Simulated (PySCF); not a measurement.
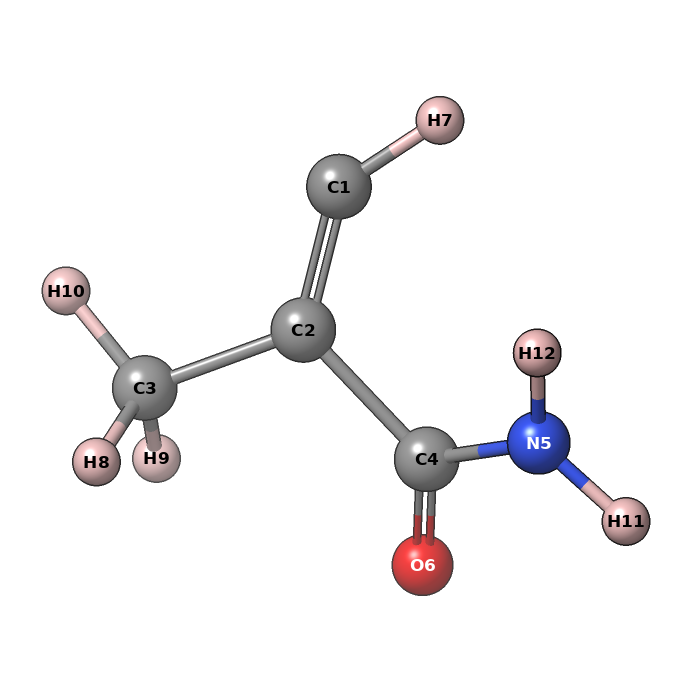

Atoms fade into the background with distance from the viewer. Charge 0, doublet. Computed geometry: GFN2-xTB optimisation. No frequency run is at hand to confirm it as a minimum.

Which atoms or bonds are stereogenic?

Answer. Double bonds: C1=C2.

Assign CIP descriptors.

Answer. C1=C2: Z.

Give a SMILES with the stereochemistry.

Answer. [H]/[C]=C(/C)C(N)=O

Timing: the calculation behind this (12 atoms in its input) took 31 s on one thread (processor not recorded).
